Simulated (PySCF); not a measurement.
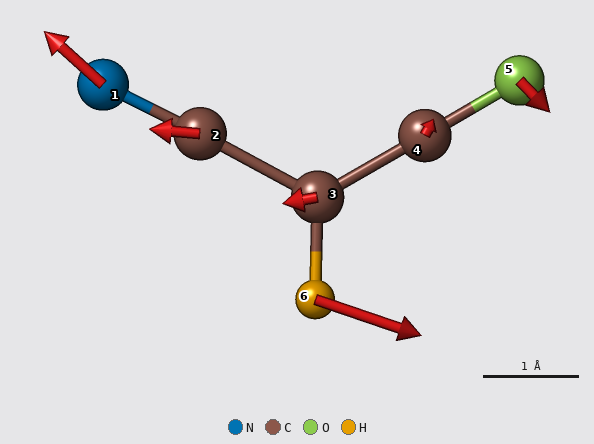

This is a relaxation of C3HNO. The starting structure is drawn; red arrows show the displacements, magnified 20 times. The two geometries are superimposed by the best rigid fit.

A ball-and-stick model, seen at a tilt.

The start comes from GFN2-xTB.

The calculation used PBE0-D3(BJ)/def2-SVP geometry optimisation, gas phase in PySCF. 

### Describe the change and its energy.

H6 moves most after the best rigid fit: 0.059 Å. By element the largest moves are H 0.059 Å, N 0.042 Å, C 0.027 Å, O 0.024 Å. Some distances before and after: C3–C4 1.304 → 1.330 Å, C3–H6 1.078 → 1.095 Å, N1–C2 1.145 → 1.161 Å, C2–C3 1.405 → 1.415 Å. Among the angles between lasting bonds that change: C2–C3–H6 117.1° → 121.1°, C4–C3–H6 121.3° → 117.3°. The energy falls by 1.35 kcal/mol in 5 geometry steps. The largest force component goes from 1.8 to 0.012 eV/Å.

Timing: the PBE0-D3(BJ)/def2-SVP geometry optimisation behind this (6 atoms in its input) took 9.2 s of wall time on one thread (processor not recorded).
